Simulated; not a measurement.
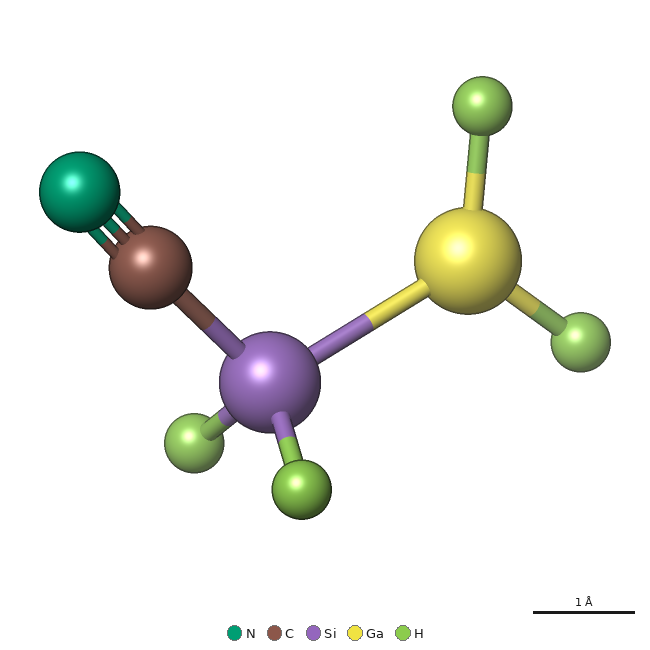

Double and triple bonds are drawn as two and three sticks.

Which formula does it have?

Answer. CH4GaNSi, 8 atoms: 1 carbon, 4 hydrogen, 1 gallium, 1 nitrogen and 1 silicon.

How many bonds of each kind are drawn?

Answer. 2 Si–H, 2 Ga–H, 1 C–N, 1 C–Si, 1 Ga–Si.

The parts below concern this one geometry. Atoms keep their numbers from picture to picture. The computed structure is the end point of a PBE0-D4/def2-TZVP optimisation.

## Geometry

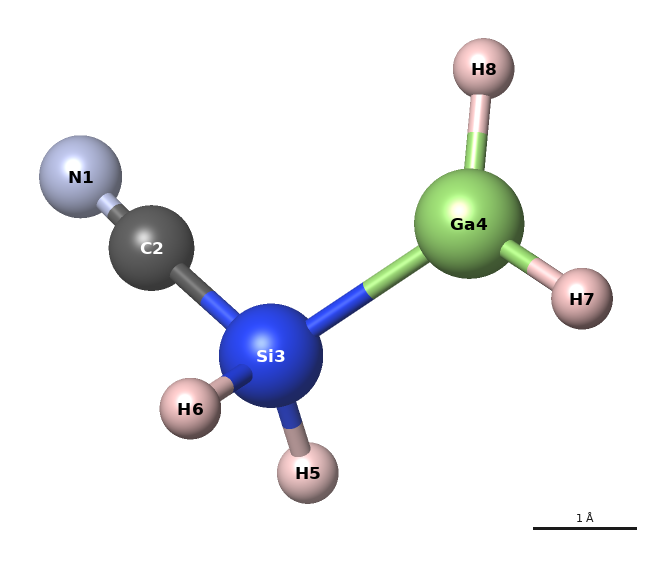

What is the geometry at C2?

Answer. C2 has 2 neighbours (N1 at 1.15, Si3 at 1.85 Å); the arrangement is linear.

What is the geometry at Ga4?

Answer. Ga4 has 3 neighbours (Si3 at 2.42, H7 at 1.57, H8 at 1.56 Å); the arrangement is trigonal planar.

Describe the coordination of atom 3.

Answer. Si3 has 4 neighbours (C2 at 1.85, Ga4 at 2.42, H5 at 1.49, H6 at 1.49 Å); the arrangement is tetrahedral.

## Levels of theory compared

Program: an electronic-structure code.

Compare HOMO energy (eV) at these levels: B97M-V/def2-TZVPP; BHLYP-D4/def2-TZVPP; CAM-B3LYP-D4/def2-TZVPP; HSE06 (plane-wave form)-D4/def2-TZVPP; PBE0-D4/def2-QZVPP; SPW92 (LDA)/def2-TZVPP; r2SCAN-D4/def2-TZVPP; r2SCAN0-D4/def2-TZVPP; ωB97M-V/def2-QZVPP.

| level | HOMO energy (eV) |
| --- | --- |
| B97M-V/def2-TZVPP | −7.41 |
| BHLYP-D4/def2-TZVPP | −9.16 |
| CAM-B3LYP-D4/def2-TZVPP | −9.43 |
| HSE06 (plane-wave form)-D4/def2-TZVPP | −7.78 |
| PBE0-D4/def2-QZVPP | −8.18 |
| SPW92 (LDA)/def2-TZVPP | −7.21 |
| r2SCAN-D4/def2-TZVPP | −7.35 |
| r2SCAN0-D4/def2-TZVPP | −8.34 |
| ωB97M-V/def2-QZVPP | −10.19 |

## Vibrations

Harmonic vibrations computed with RKS PBE0-D4/def2-TZVP at a stationary point of the same level.

How many vibrational modes are there, and where do they lie?

Answer. 18 modes: 42, 83, 251, 297, 322, 353, 438, 585, 602, 727, 727, 784, 914, 1972, 1994, 2221, 2230, 2323 cm⁻¹.

## Charges

The questions are on Mulliken charges. Method: RKS ωB97M-V/def2-TZVPP.

Which atom carries the highest charge (most positive or least negative)?

Answer. Ga4 (0.15 e).

And the lowest?

Answer. C2 (−0.21 e).

Give the Mulliken charges atom by atom.

```
atom  value (e)
  N1      −0.03
  C2      −0.21
 Si3       0.07
 Ga4       0.15
  H5       0.01
  H6       0.01
  H7      −0.02
  H8       0.00
```

Mulliken values depend strongly on the basis set and can even reverse the polarity of a bond.

Time and hardware: 12 timed runs behind this (inputs of 8 atoms) took 1.8 s to 2.8 min of wall time each (median 11 s), on 2 threads of Arm Neoverse V1. Of these: BHLYP-D4/def2-TZVPP single point, 4.9 s; r2SCAN-D4/def2-TZVPP single point, 7.5 s; B97M-V/def2-TZVPP single point, 14 s; PBE0-D4/def2-QZVPP single point, 14 s; wB97M-V/def2-QZVPP single point, 33 s; PBE0-D4/def2-TZVP vibrational analysis, 2.8 min. Launch command: `dft run in.yaml --threads 2 --pin off --events-out ev --progress --plain --max-ram 4352MiB`. This isn't a like-for-like benchmark. The hosts were shared, and the program was a development build.
